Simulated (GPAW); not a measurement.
# O K ELNES/XANES of Ba2SrTeO6 (R-3) from DFT

What does one-electron theory with a core hole give for the O K edge of Ba2SrTeO6 (R-3)?

Program: GPAW 26.7.0. Level of theory: X-ray absorption from dipole matrix elements to empty bands, plane-wave PAW LDA. Results are calculated unless marked as measured.

## Step 1: Starting point

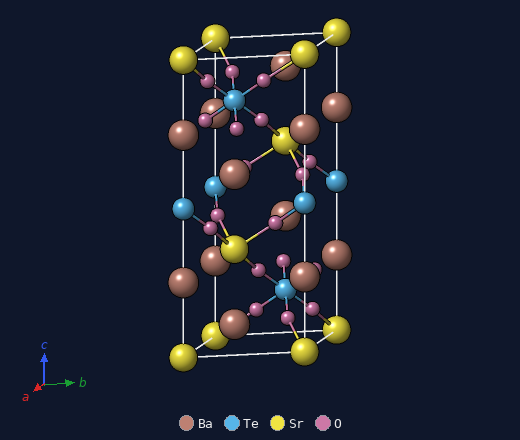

The cell as given, slightly off an axis (barium pink, tellurium blue, strontium yellow, oxygen pink). This picture shows the conventional cell, with its axes. Bonds to atoms that aren't drawn are left out. Some periodic images of atoms are drawn too.

Structure file:

```cif
data_structure
_symmetry_space_group_name_H-M 'R-3:H'
_symmetry_Int_Tables_number 148
_cell_length_a 6.1889
_cell_length_b 6.1889
_cell_length_c 14.8998
_cell_angle_alpha 90.000
_cell_angle_beta 90.000
_cell_angle_gamma 120.000
_cell_volume 494.25
loop_
_atom_site_label
_atom_site_type_symbol
_atom_site_symmetry_multiplicity
_atom_site_Wyckoff_symbol
_atom_site_fract_x
_atom_site_fract_y
_atom_site_fract_z
_atom_site_occupancy
Ba1 Ba 6 c 0.33333 0.66667 0.41461 1
Te1 Te 3 b 0.33333 0.66667 0.16667 1
Sr1 Sr 3 a 0.00000 0.00000 0.00000 1
O1 O 18 f 0.03992 0.57101 0.24257 1
```

## Step 2: The field without a hole

The ground state comes first: it tells whether the system has a gap, which decides how the excited electron is treated.

Contents of scf.py:

```python
import numpy as np
from ase import Atoms
from ase.parallel import parprint, paropen
from gpaw import GPAW, PW, FermiDirac, Mixer, MixerDif, setup_paths
from gpaw.test import gen
setup_paths.insert(0, '.')
gen('O', name='nch1s', xcname='LDA', corehole=(1, 0, 0), write_xml=True)
from gpaw.mpi import world
world.barrier()

atoms = Atoms('Ba2TeSrO6',
    cell=[[3.09447102, 1.78659367, 4.96661098],
     [-3.09447102, 1.78659367, 4.96661098],
     [0, -3.57318735, 4.96661098]],
    scaled_positions=[[0.74794, 0.74794, 0.74794],
     [0.25206, 0.25206, 0.25206],
     [0.5, 0.5, 0.5],
     [0, 0, 0],
     [0.282494, 0.77366, 0.671559],
     [0.77366, 0.671559, 0.282494],
     [0.671559, 0.282494, 0.77366],
     [0.22634, 0.328441, 0.717506],
     [0.717506, 0.22634, 0.328441],
     [0.328441, 0.717506, 0.22634]],
    pbc=True)
atoms.calc = calc = GPAW(legacy_gpaw=True, mode=PW(500, force_complex_dtype=True), xc='LDA', setups={4: 'nch1s'},
    kpts={'size': (3, 3, 3), 'gamma': True}, occupations=FermiDirac(0.05),
    charge=0, mixer=Mixer(0.1, 5, 50), maxiter=150,
    convergence={'density': 0.0001, 'eigenstates': 1e-6}, txt='scf.txt')
energy = atoms.get_potential_energy() + calc.get_reference_energy()
ef = calc.get_fermi_level()
out = dict(energy=energy, fermi=ef, forces=atoms.get_forces().tolist())
parprint(f'all-electron energy {energy:.4f} eV, Fermi level {ef:.4f} eV')
ev = np.array([[calc.get_eigenvalues(k, s) for k in range(len(calc.get_ibz_k_points()))] for s in range(calc.get_number_of_spins())])
out['homo'], out['lumo'], out['counts'] = ev[ev < ef].max(), ev[ev > ef].min(), sorted(set((ev < ef).sum((0, 2)).tolist()))
out['filled'] = (ev[:, 0] < ef).sum(1).tolist()
import json
with paropen('out.json', 'w') as f:
    json.dump(out, f)
```

Run with:

```sh
$ OMP_NUM_THREADS=1 mpirun -n 4 gpaw python scf.py
```

Numbers of over 12 decimals in the logs are rounded to 6 here.

Output:

```text
Input parameters:
  convergence: {density: 0.0001,
                eigenstates: 1e-06}
  kpts: {gamma: True,
         size: (3, 3, 3)}
  maxiter: 150
  mixer: {backend: pulay,
          beta: 0.1,
          method: separate,
          nmaxold: 5,
          weight: 50}
  mode: {ecut: 500.0,
         force_complex_dtype: True,
         name: pw}
  occupations: {fixmagmom: False,
                name: fermi-dirac,
                width: 0.05}
  setups: {4: nch1s}

Initialize ...

[... PAW data sets ...]

Reference energy: -725417.226722  # eV

Spin-paired calculation

[... convergence settings ...]
Symmetries present (total): 1
  [... symmetry matrices ...]

27 k-points: 3 x 3 x 3 Monkhorst-Pack grid
14 k-points in the irreducible part of the Brillouin zone
       k-points in crystal coordinates                weights
   0:     0.00000000    0.00000000    0.00000000          1/27
   1:     0.00000000    0.00000000    0.33333333          2/27
   2:     0.00000000    0.33333333   -0.33333333          2/27
   3:     0.00000000    0.33333333    0.00000000          2/27
   4:     0.00000000    0.33333333    0.33333333          2/27
   5:     0.33333333   -0.33333333   -0.33333333          2/27
   6:     0.33333333   -0.33333333    0.00000000          2/27
   7:     0.33333333   -0.33333333    0.33333333          2/27
   8:     0.33333333    0.00000000   -0.33333333          2/27
   9:     0.33333333    0.00000000    0.00000000          2/27
          ...
  13:     0.33333333    0.33333333    0.33333333          2/27

Wave functions: Plane wave expansion
  Cutoff energy: 500.000 eV
  Number of coefficients (min, max): 4166, 4194
  Pulay-stress correction: 0.000000 eV/Ang^3 (de/decut=0.000000)
  Using FFTW library
  Wavefunction extrapolation:
    Improved wavefunction reuse through dual PAW basis

Occupation numbers: Fermi-Dirac:
  width: 0.0500  # eV

Eigensolver
   Davidson(niter=2)

Densities:
  Coarse grid: 32*32*32 grid
  Fine grid: 64*64*64 grid
  Total Charge: 0.000000

Density mixing:
  Method: separate
  Backend: pulay
  Linear mixing parameter: 0.1
  old densities: 5
  Width of damping distribution: 1.1
  Damping of long wavelength oscillations: 50

[... Hamiltonian set-up ...]
Number of atoms: 10
Number of atomic orbitals: 43
Number of bands in calculation: 43
Number of valence electrons: 72
Bands to converge: occupied

... initialized

Initializing position-dependent things.

Density initialized from atomic densities
Creating initial wave functions:
  43 bands from LCAO basis set

           Ba

             O
        O     O
           Te
         O     O
          O

            Ba

            Sr

Atomic positions and initial magnetic moments

Positions:
   0 Ba    -0.000000   -0.000000   11.144181    ( 0.0000,  0.0000,  0.0000)
   1 Ba    -0.000000   -0.000000    3.755652    ( 0.0000,  0.0000,  0.0000)
   2 Te     0.000000   -0.000000    7.449916    ( 0.0000,  0.0000,  0.0000)
   3 Sr     0.000000    0.000000    0.000000    ( 0.0000,  0.0000,  0.0000)
   4 O     -1.519899   -0.512688    8.580878    ( 0.0000,  0.0000,  0.0000)
   5 O      0.315949    1.572615    8.580878    ( 0.0000,  0.0000,  0.0000)
   6 O      1.203950   -1.059927    8.580878    ( 0.0000,  0.0000,  0.0000)
   7 O     -0.315949   -1.572615    6.318955    ( 0.0000,  0.0000,  0.0000)
   8 O      1.519899    0.512688    6.318955    ( 0.0000,  0.0000,  0.0000)
   9 O     -1.203950    1.059927    6.318955    ( 0.0000,  0.0000,  0.0000)

Unit cell:
           periodic     x           y           z      points  spacing
  1. axis:    yes    3.094471    1.786594    4.966611    32     0.1576
  2. axis:    yes   -3.094471    1.786594    4.966611    32     0.1576
  3. axis:    yes    0.000000   -3.573187    4.966611    32     0.1576

  Lengths:   6.118406   6.118406   6.118406
  Angles:   60.764196  60.764196  60.764196

Effective grid spacing dv^(1/3) = 0.1713

iter:   1   -75.560607
iter:   2   -71.504797   -0.72  -0.87
iter:   3   -67.956379   -0.76  -1.00
iter:   4   -68.008057   -1.18  -1.33
iter:   5   -67.789064   -1.91  -1.64
iter:   6   -67.785374   -3.22  -2.26
iter:   7   -67.779103c  -3.26  -2.43
iter:   8   -67.779631c  -4.10  -2.75
iter:   9   -67.784083c  -3.76  -2.70
iter:  10   -67.777907c  -3.53  -2.55
iter:  11   -67.777873c  -5.08  -3.23
iter:  12   -67.778332c  -4.60  -3.34
iter:  13   -67.777835c  -4.58  -3.09
iter:  14   -67.777821c  -6.31c -3.85
iter:  15   -67.777821c  -6.65c -4.24c

Converged after 15 iterations.

Dipole moment: (-0.000000, -0.000000, 0.000000) |e|*Ang

Energy contributions relative to reference atoms: (reference = -725417.226722)

Kinetic:        +23.121820
Potential:      -13.470696
External:        +0.000000
XC:             -76.319898
Entropy (-ST):   -0.000000
Local:           -1.109047
SIC:             +0.000000
--------------------------
Free energy:    -67.777821
Extrapolated:   -67.777821

Showing only first 2 kpts
 Kpt  Band  Eigenvalues  Occupancy
  0    34      5.59430    2.00000
  0    35      5.59430    2.00000
  0    36      8.64535    0.00000
  0    37     11.17837    0.00000

  1    34      5.55219    2.00000
  1    35      5.65698    2.00000
  1    36      9.55528    0.00000
  1    37     11.19676    0.00000

Fermi level: 7.14253

Gap: 2.941 eV
Transition (v -> c):
  (s=0, k=4, n=35, [0.00, 0.33, 0.33]) -> (s=0, k=0, n=36, [0.00, 0.00, 0.00])
Direct/indirect transitions are different
Direct gap: 3.051 eV
Transition at: (s=0, k=0, n=35, [0.00, 0.00, 0.00])

Forces in eV/Ang:
  0 Ba    0.00000   -0.00000   -0.04819
  1 Ba   -0.00000    0.00000    0.04819
  2 Te    0.00000    0.00000   -0.00000
  3 Sr    0.00000   -0.00000   -0.00000
  4 O     0.40132    0.16172   -0.29152
  5 O    -0.06061   -0.42842   -0.29152
  6 O    -0.34072    0.26669   -0.29152
  7 O     0.06061    0.42842    0.29152
  8 O    -0.40132   -0.16172    0.29152
  9 O     0.34072   -0.26669    0.29152
Scalar-relativistic atomic LDA calculation for O (Oxygen, Z=8)
Core hole in 1s state (1s occupation: 2.0)
300 radial gridpoints.
|------------------------------------------------|
|------------------------------------------------|
[... the atom generator's iteration count ...]

Energy contributions:
-------------------------
Kinetic:      +74.266897
XC:            -7.772280
Potential:   -141.018865
-------------------------
Total:        -74.524248

state      eigenvalue         ekin         rmax
-----------------------------------------------
1s^2.0 :   -18.772897    28.821965        0.130
2s^2.0 :    -0.872866     3.204810        0.874
2p^4.0 :    -0.337925     2.553337        0.813
-----------------------------------------------
(units: Bohr and Hartree)

Generating PAW setup
Kinetic energy of the core from tauc = 57.689706
Cutoffs:
rc(s)=1.300
rc(p)=1.130
rc(d)=1.170
rc(vbar)=1.300
rc(comp)=1.260
rc(nct)=1.300

Kinetic energy of the core states: 57.643930
Charge: 0.0
Core electrons: 2.0
Valence electrons: 6.0
Pseudo-core charge: 0.000776
Shape function alpha=6.299
Pseudo-electron charge 5.666261
state    eigenvalue         norm
--------------------------------
2s(2) :    -0.872866     1.079797
*s    :     0.127134
2p(4) :    -0.337925     0.876472
*p    :     0.662075
*d    :     0.000000
--------------------------------

Diagonalizing with gridspacing h=0.050

state   all-electron     PAW
-------------------------------
2s:      -0.872866    -0.873954
2p:      -0.337925    -0.341740
*d:                    0.050276
*f:                    0.077289
-------------------------------
all-electron energy -725485.0045 eV, Fermi level 7.1425 eV
```

The job ended after 13 s (4 MPI ranks of AMD EPYC 9R14 (Zen 4), shared host; peak memory 0.25 GiB; 47 s of CPU time).

The mesh shows a gap of 2.94 eV, so the hole is first treated in a charged cell, without the excited electron.

## Step 3: Cell without a hole, the energy reference

The photon energy needs a difference of total energies, so the cell and mesh of the coming hole run are first run without a hole.

scf.py, as its differences from that of step 2:

```diff
@@ -26,3 +26,3 @@
 atoms.calc = calc = GPAW(legacy_gpaw=True, mode=PW(500, force_complex_dtype=True), xc='LDA', setups={4: 'nch1s'},
-    kpts={'size': (3, 3, 3), 'gamma': True}, occupations=FermiDirac(0.05),
+    kpts={'size': (3, 3, 3), 'gamma': True}, occupations=FermiDirac(0.02),
     charge=0, mixer=Mixer(0.1, 5, 50), maxiter=150,
```

Output:

```text
Input parameters:
  convergence: {density: 0.0001,
                eigenstates: 1e-06}
  kpts: {gamma: True,
         size: (3, 3, 3)}
  maxiter: 150
  mixer: {backend: pulay,
          beta: 0.1,
          method: separate,
          nmaxold: 5,
          weight: 50}
  mode: {ecut: 500.0,
         force_complex_dtype: True,
         name: pw}
  occupations: {fixmagmom: False,
                name: fermi-dirac,
[...]
2s(2) :    -0.872866     1.079797
*s    :     0.127134
2p(4) :    -0.337925     0.876472
*p    :     0.662075
*d    :     0.000000
--------------------------------

Diagonalizing with gridspacing h=0.050

state   all-electron     PAW
-------------------------------
2s:      -0.872866    -0.873954
2p:      -0.337925    -0.341740
*d:                    0.050276
*f:                    0.077289
-------------------------------
all-electron energy -725485.0045 eV, Fermi level 6.6224 eV
[key lines of the parts left out:]
Converged after 15 iterations.
Dipole moment: (-0.000000, -0.000000, 0.000000) |e|*Ang
Free energy:    -67.777821
Fermi level: 6.62242
```

Wall time 11 s (4 MPI ranks); peak memory 0.26 GiB; 43 s of CPU time.

Reference energy: -725485.005 eV with the cores included.

[end of part 1 of 3]

[Banner, clock and machine lines of the logs are left out without a mark of their own.]

[Logs are printed without paths, hosts, clocks, repeated set-up lines and the standing remarks that a program may print on its own settings, such as how far it seeks lower states.]

[Hosts, paths, dates, database ids (printed as entryN), source tags and the programs' standing remarks are cut or masked in the printed files.]

[Lists of maxima count a maximum above −3 eV only where it reaches 4 % of the highest in the window and stands out from its surroundings by 2 % of it (1.5 % where it reaches 55 %); shoulders and weaker maxima are passed over, and of the rest the first, up to two pre-edge ones and the few strongest are named.]
